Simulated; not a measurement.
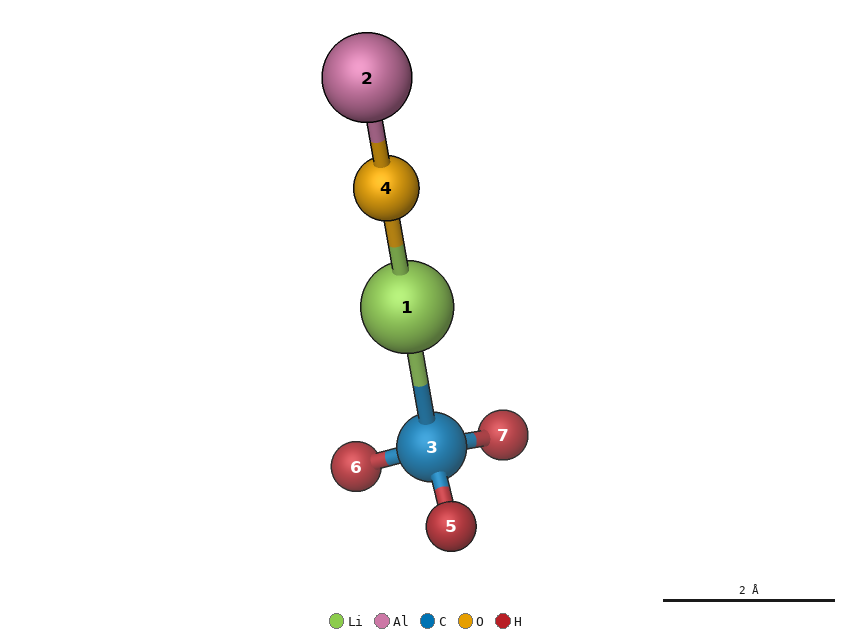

Charge −1, singlet. The computed structure is the end point of a PBE0-D4/def2-TZVPD optimisation. No frequency run is at hand to confirm it as a minimum.

Give the bond lengths.

| bond | length (Å) |
| --- | --- |
| Li1–C3 | 2.081 |
| Li1–O4 | 1.765 |
| Al2–O4 | 1.643 |
| C3–H5 | 1.104 |
| C3–H6 | 1.104 |
| C3–H7 | 1.104 |

Timing: the PBE0-D4/def2-TZVPD run behind this (7 atoms in its input) needed 77 s of wall time on 2 threads of Intel Xeon 6975P-C. The host was shared, so the time is rough. The program was a development build.
